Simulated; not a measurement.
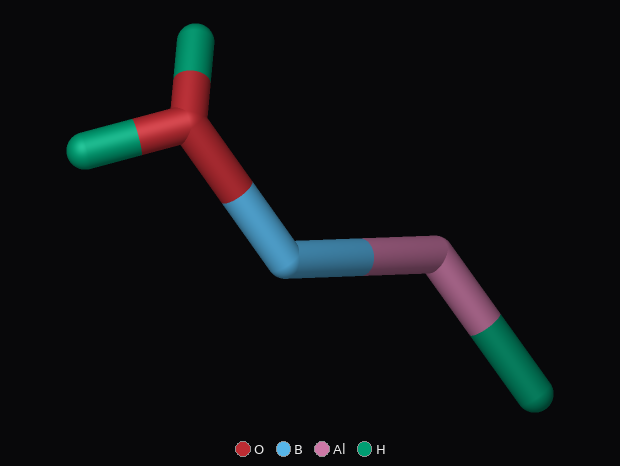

State: neutral, doublet. The computed structure is the end point of a PBE0-D4/def2-TZVP optimisation. No frequency run is at hand to confirm it as a minimum. Properties computed with UKS r2SCAN-D4/def2-TZVPP.

Q: What is the ⟨S²⟩ of the determinant?

A: 1.297.

The determinant isn't a pure spin state (⟨S²⟩ up to 1.30).

Run time: the r2SCAN-D4/def2-TZVPP run behind this (6 atoms in its input) needed 21 s of wall time on 2 threads of Arm Neoverse V2. The host was shared, and the program was a development build.
